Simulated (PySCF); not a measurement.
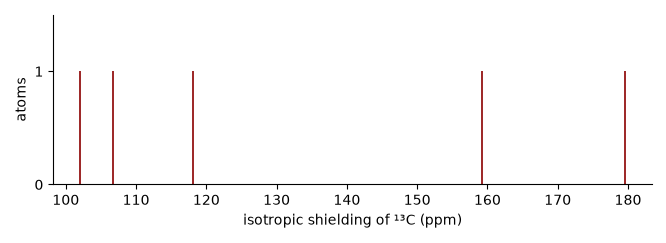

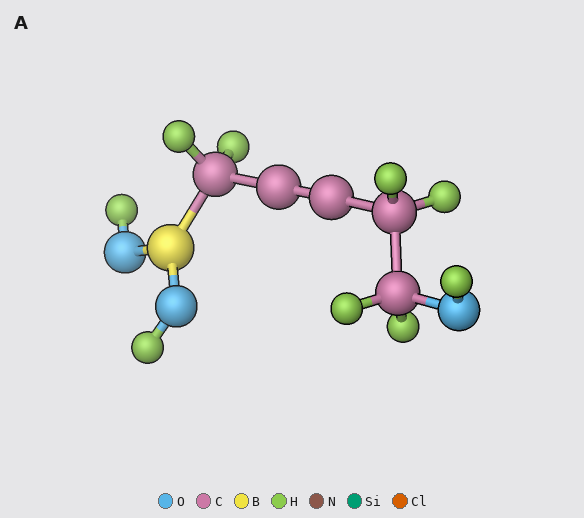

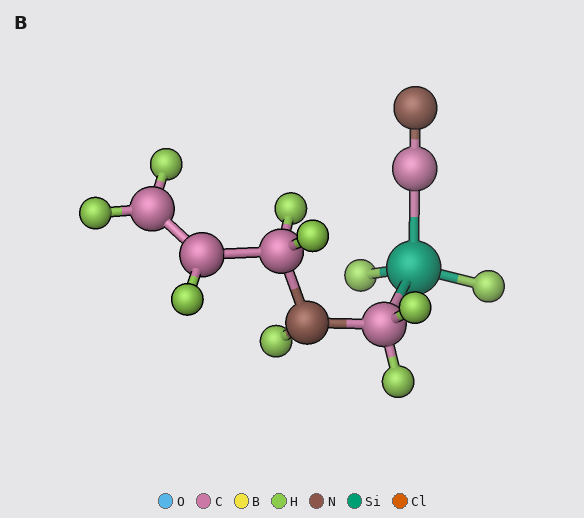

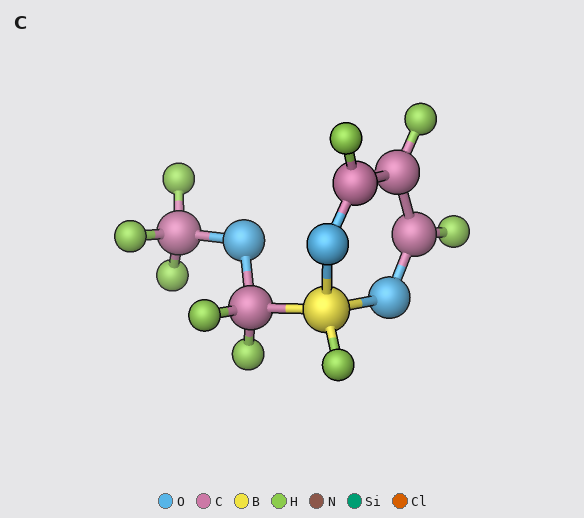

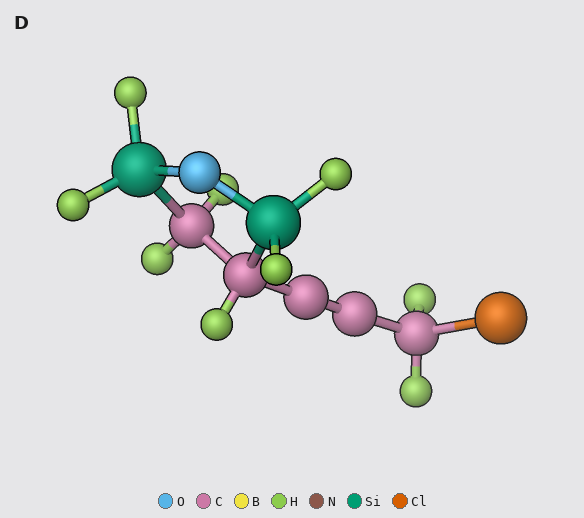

The sticks are computed shieldings of one of the molecules, for one fixed geometry (GFN2-xTB) with near-equal lines merged to their mean. Low shielding means a high chemical shift. Method: GIAO PBE0/pcSseg-1 NMR shielding, non-relativistic, gas phase (PySCF 2.14.0).

**Match the spectrum to a structure.**

A, `OCCC#CCB(O)O`. Its 5 C atoms give lines at 102.1, 106.7, 118.1, 159.2, 179.5 ppm.

The geometry is semi-empirical. Around B, Si such bond lengths and angles can be off by a tenth of an ångström or more and by several degrees, and values that hang on the shape move with them.

Cost: 4 timed runs behind this (PBE0/pcSseg-1 NMR shielding; inputs of 18 atoms) took 82 s to 1.9 min of wall time each, on one thread of Intel Xeon at 2.5 GHz. The hosts were shared, so the times are rough.
